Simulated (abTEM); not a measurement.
# How BeTe diffracts electrons along [001]

BeTe (space group F4̄3m, No. 216), a = 5.662 Å. A parallel beam of 300 keV electrons enters along [001]; the intensities behind ever thicker crystals come from a multislice simulation (abTEM), averaged over 3 snapshots of vibrating atoms. Each diffracted beam stands for itself alone; its equivalents by symmetry are as strong.

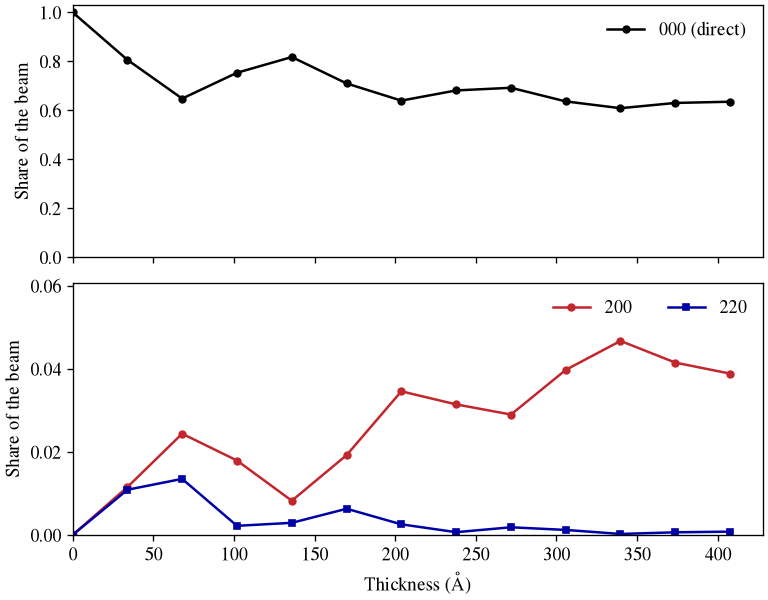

The direct beam falls to 65 % near 68 Å and is back at 82 % near 136 Å. Electrons scatter so strongly that those in the diffracted beams are scattered back again; in thick crystals intensity swings to and fro between the beams. The strongest diffracted beam, 200, reaches 4.7 % at 340 Å. The potential includes the change by bonding. With free atoms instead, the largest difference among the thicknesses shown is on 000 at 374 Å: 62.6 instead of 63.0 %. The points lie 34 Å apart, so quicker swings would not show.

Run time: 36 s on 1 thread of Intel Xeon at 2.80GHz (Skylake/Cascade Lake), shared host (abTEM, diffraction pattern, BeTe).
